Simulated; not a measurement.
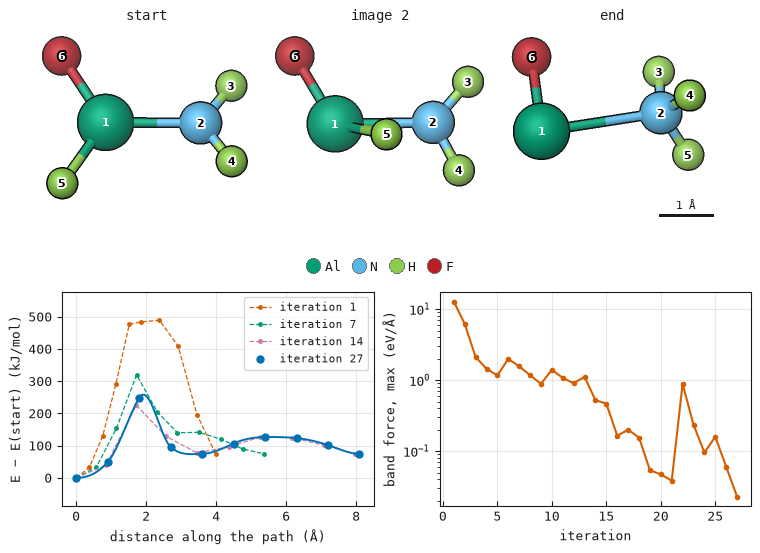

A search for the minimum-energy path of AlNH3F by the nudged elastic band. Images are numbered from 0 (start) to 9 (end). The plot follows the band through its iterations. A ball-and-stick model, seen at a tilt.

Theory: RKS PBE0-D4/6-31G* in the program. Set-up: 8 movable images; no climbing image; force threshold 0.03 eV/Å; iteration limit 60; starting path through a guess of the saddle point.

**Did the band converge, and can the barrier be trusted?**

The run is converged, with reservations. The band converged in 27 iterations. The largest component of the band force went from 13 to 0.023 eV/Å. No image climbed, so unless symmetry puts the highest image on the saddle point, the true maximum along this path can be higher. The first iteration put the highest image at 489.4 kJ/mol. The highest point, image 2, lies 248.1 kJ/mol above the start and 173.3 kJ/mol above the end; the end is at +74.8 kJ/mol relative to the start. The profile has 2 maxima (images 2, 6) with a dip at image 4 (+74.9 kJ/mol), so the process runs in steps.

Cost: 5 min on 1 thread of Arm Neoverse V1, with other jobs on the host, peak memory 0.11 GiB.
